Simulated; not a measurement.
# Single-point calculation of CaSc2N2

System: CaSc2N2 (5 atoms in the cell).
Method: DFT PBE, scalar-relativistic, plane waves, PAW, no spin polarisation.

The structure was made by swapping elements on the sites of another compound; it need not be a known phase. It belongs to a series of runs on one base structure; here: EuMn2P2 type (P-3m1, No. 164). Figures and captions count atoms from 1; the log counts them from 0 in places.

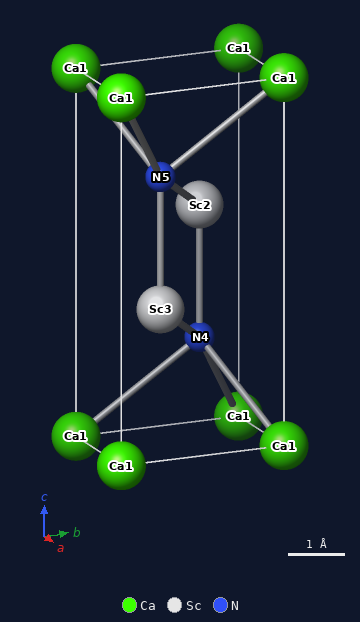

The structure as given in the input (ball-and-stick view of the cell of the calculation, seen slightly off an axis; atoms are numbered from 1 in the order of the input). An atom can appear more than once, as a periodic image.

## Input
```yaml
crystal:
  lattice:
    - [3.9424238183, 0.0, 0.0]
    - [-1.9712119091, 3.4142391791, 0.0]
    - [0.0, 0.0, 6.693463324]
  atoms:
    - { symbol: Ca, position: [0.0, 0.0, 0.0] }
    - { symbol: Sc, position: [0.3333333333, 0.6666666667, 0.62] }
    - { symbol: Sc, position: [0.6666666667, 0.3333333333, 0.38] }
    - { symbol: "N", position: [0.3333333333, 0.6666666667, 0.26] }
    - { symbol: "N", position: [0.6666666667, 0.3333333333, 0.74] }
basis:
  ecutwfc: 420
kpoints:
  mp_grid: { grid: [6, 6, 4] }
hamiltonian:
  xc: pbe
scf:
  occupations: { method: gaussian, width: 0.1 }
  lower_state_search: "off"
output:
  forces: true
  stress: true
  eigenvalues: true
```

Machine: 1 thread of Arm Neoverse N1, 24 GiB of memory available, shared host.

Launch command:
```bash
dft run input.yaml --threads 1 --pin off --max-ram 2560MiB --backend cpu --events-out ev --progress --plain --runs-dir out
```

## Output
```
Engine: dft, aarch64-unknown-linux-gnu
Pseudopotentials: kind: paw
Pseudopotential: Ca, paw, valence charge 10, recommended cutoff 420 eV (normal), Ca.paw
Pseudopotential: Sc, paw, valence charge 11, recommended cutoff 420 eV (normal), Sc.paw
Pseudopotential: N, paw, valence charge 5, recommended cutoff 420 eV (normal), N.paw
Functional definition: PBE
  parameter kappa = 0.804
  parameter beta = 0.06672455060314922
  exchange = pbe_x(kappa = kappa, mu = beta*pi^2/3)
  correlation = pbe_c(beta = beta)
Crystal: 5 atoms, lattice volume = 90.097 Å³
Basis set: ecut = 420 eV, 1775 PW (Γ), exchange–correlation on 54×54×90 points (8 copies of the dense FFT grid, shifted against one another)
Bands: 26, of which v1, the nominal top of the filled ones, is band 21 counted from 1 (20 counted from 0)
Symmetry: 12 space group operations
Space group: P-3m1 (ITA 164), of the structure as read, at distance tolerance 4.5e-5 Å
k-points: 24 of 144
Non-local potential: Ca, projectors of the file, l = 0: 3, l = 1: 2, l = 2: 2
Non-local potential: Sc, projectors of the file, l = 0: 3, l = 1: 2, l = 2: 3, l = 3: 1
Non-local potential: N, projectors of the file, l = 0: 2, l = 1: 2, l = 2: 1
PAW form: soft (Blöchl's): semilocal exchange-correlation on the pseudo side does not see the compensation charge
PAW one-centre angular grid: Ca, 110 points (default); XC on 64 Gauss nodes
PAW one-centre angular grid: Sc, 590 points (default); XC on 64 Gauss nodes
PAW one-centre angular grid: N, 110 points (default); XC on 64 Gauss nodes
Initial density: superposition of atomic densities (neutral atoms: chi_scale 0, normalization atom), corrected by the library's trained network
Initial wavefunctions: pseudopotential atomic-orbital guess
Functional: x = pbe(κ = 0.804, μ = 0.2195149727645171), c = pbe(β = 0.06672455060314922)
SCF iter   1: F=—  HF=-6859.925466 eV  |F-HF|=—  |Δ(HF+E_count)|=         —  Δρ=4.12e-3  dr2=2.06e-2  ethr=1.77e-3  ⟨swp⟩=6.4  Hψ=3113  notcnv=0
preconditioner: auto → Kerker (q_TF=auto, 2.402 Å⁻¹)  [metal: Δε(μ)=0.043 eV  Ē_g=6.480 eV  σ=0.100 eV  W_gap=0.23  n_scr=22 (ndim 8)  ℏωp=16.6 eV  f_vac=0.000  D(μ)=5.67/eV (n_scr^D=66)]
SCF iter   2: F=—  HF=-6859.926615 eV  |F-HF|=—  |Δ(HF+E_count)|=   1.15e-3  Δρ=2.41e-3  dr2=5.06e-3  ethr=4.90e-5  ⟨swp⟩=1.0  Hψ=819  notcnv=0
SCF iter   3: F=—  HF=-6859.927373 eV  |F-HF|=—  |Δ(HF+E_count)|=   7.58e-4  Δρ=9.90e-4  dr2=2.07e-3  ethr=1.20e-5  ⟨swp⟩=2.4  Hψ=899  notcnv=0
SCF iter   4: F=—  HF=-6859.927243 eV  |F-HF|=—  |Δ(HF+E_count)|=   1.30e-4  Δρ=4.14e-4  dr2=3.59e-4  ethr=4.94e-6  ⟨swp⟩=2.0  Hψ=764  notcnv=0
SCF iter   5: F=—  HF=-6859.927206 eV  |F-HF|=—  |Δ(HF+E_count)|=   3.77e-5  Δρ=2.15e-4  dr2=1.35e-4  ethr=8.55e-7  ⟨swp⟩=2.0  Hψ=788  notcnv=0
SCF iter   6: F=—  HF=-6859.927190 eV  |F-HF|=—  |Δ(HF+E_count)|=   1.56e-5  Δρ=7.35e-5  dr2=7.21e-6  ethr=3.20e-7  ⟨swp⟩=2.0  Hψ=769  notcnv=0
SCF iter   7: F=—  HF=-6859.927288 eV  |F-HF|=—  |Δ(HF+E_count)|=   9.81e-5  Δρ=1.29e-5  dr2=4.36e-7  ethr=1.72e-8  ⟨swp⟩=2.0  Hψ=816  notcnv=0
SCF iter   8: F=-6859.927288 eV  HF=-6859.927288 eV  |F-HF|=4.93e-8  |Δ(HF+E_count)|=   4.10e-8  Δρ=4.27e-6  dr2=6.39e-8  ethr=2.38e-10  ⟨swp⟩=5.8  Hψ=2368  notcnv=0
SCF 1 converged in 8 iterations: F = -6859.927288 eV  dr2 = 6.39e-8
  greatest PAW one-centre occupation: 0.998 electrons in one spin orbital (limit 2), on the Sc atom at site 2 (counted from 0), in its partial waves of l = 0
```

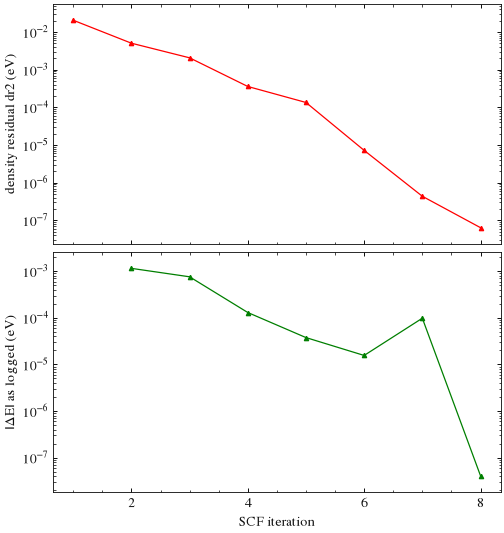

Convergence of the self-consistent field: density residual dr2 and size of the energy change against the SCF iteration. The residual falls at every step.

```
SCF converged after 8 iterations
Free energy (F): -6859.927288 eV
Harris-Foulkes:  -6859.927288 eV  (|F-HF|=4.93e-8)
Internal energy: -6859.899112 eV  (E = F + TS)
E sigma→0 (E₀):  -6859.913200 eV
Entropy (-TS):   -0.028176 eV (-5.635 meV/atom)
Fermi energy:    9.510094 eV
--- Per-component energies (eV) ---
  E_band       = -463.989080
  E_kinetic    = 1049.279173
  E_local      = -2883.450741  (includes V_loc(G=0)·N_el)
  E_nonlocal   = 319.065847
  E_hartree    = 981.960316
  E_xc         = -464.656567
  E_vxc        = -580.291979  (∫ρ·V_xc dr)
  E_paw        = -3021.764552  (= ΣΔE_a)
  E_vpaw       = -332.505667  (= ΣTr[D̂ρ^β])
  E_aug_tail   = 0.000191  (compensation charges beyond the density's cutoff)
  E_ewald      = -2840.332780
  E_smearing   = -0.028176  (= −TS)
  E_closure    = 0.000000  (closes the sum)
  Σ components = -6859.927288   (vs F -6859.927288, Δ=0.00e0)
--- Forces (eV/Å), atoms counted from 1 ---
  atom   1  Ca     0.00000000    -0.00000000     0.00000000
  atom   2  Sc     0.00000000    -0.00000000     2.07290439
  atom   3  Sc    -0.00000000     0.00000000    -2.07290439
  atom   4  N     -0.00000000    -0.00000000     0.61615041
  atom   5  N      0.00000000     0.00000000    -0.61615041
  max |Σ_I F_I| component: 1.11e-16 eV/Å
--- Stress (GPa, compression-positive) ---
      -17.312270       0.000000      -0.000000
        0.000000     -17.312270       0.000000
       -0.000000       0.000000      -6.977210
  P = ⅓ Tr σ = -13.8672 GPa (-138.672 kbar)
--- Band table (eV; the first three rows and the last of 24) ---
  k-point 0: bands = ["-40.6012", "-40.4178", "-32.4668", "-19.3541", "-19.2965", "-19.2965", "-19.0707", "-18.9757", "-18.9757", "-13.4846", "-13.4212", "-13.4212", "-4.4412", "-4.0274", "5.0461", "6.1300", "6.1300", "6.1669", "6.3845", "6.3845", "8.6061", "9.5163", "9.5163", "10.7319", "11.9235", "11.9235"]
  k-point 1: bands = ["-40.6012", "-40.4178", "-32.4668", "-19.3546", "-19.2965", "-19.2965", "-19.0700", "-18.9757", "-18.9757", "-13.4857", "-13.4212", "-13.4212", "-4.3812", "-4.0829", "4.9618", "6.0147", "6.0147", "6.0336", "6.5178", "6.5178", "9.1807", "9.6446", "9.6446", "10.7891", "11.4863", "11.4863"]
  k-point 2: bands = ["-40.6012", "-40.4179", "-32.4668", "-19.3551", "-19.2965", "-19.2965", "-19.0694", "-18.9757", "-18.9757", "-13.4868", "-13.4212", "-13.4212", "-4.2702", "-4.1895", "4.8769", "5.9387", "5.9421", "5.9421", "6.6086", "6.6086", "9.8132", "9.8132", "9.9849", "10.7237", "11.1212", "11.1212"]
  k-point 23: bands = ["-40.5056", "-40.5056", "-32.4572", "-19.4408", "-19.4408", "-19.4086", "-18.9446", "-18.9446", "-18.9324", "-13.4967", "-13.4967", "-13.4598", "-3.9537", "-3.9537", "5.5771", "5.5771", "5.6325", "6.1295", "6.5100", "6.5100", "8.6054", "9.8133", "10.0540", "10.0540", "11.1208", "11.8879"]
```

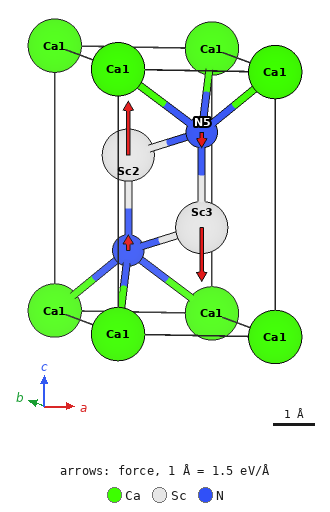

Forces on the atoms as red arrows (ball-and-stick view of the cell of the calculation, seen slightly off an axis; atoms are numbered from 1 in the order of the input). The largest act on Sc2, Sc3 (2.07 eV/Å). The geometry is not a stationary point of this energy.

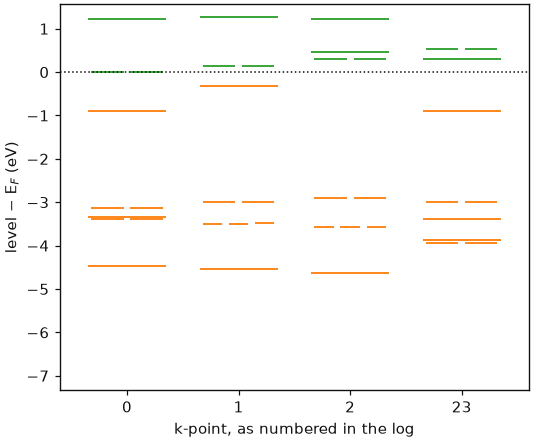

Kohn–Sham levels near the Fermi level (dotted) at the few k-points that the log prints; levels within 0.02 eV of each other stand side by side. The system is metallic on the full mesh.

## Results in brief

```csv
quantity,value
outcome,converged
space group (tolerance 0.01 Å),P-3m1 (164)
electrons treated,42
free energy,−6859.9273 eV
Fermi energy,9.510 eV
gap on the k-point mesh,none (metallic)
pressure,−13.87 GPa
largest force (length of the vector),2.073 eV/Å
wall time,6 s
peak memory,0.36 GiB
```
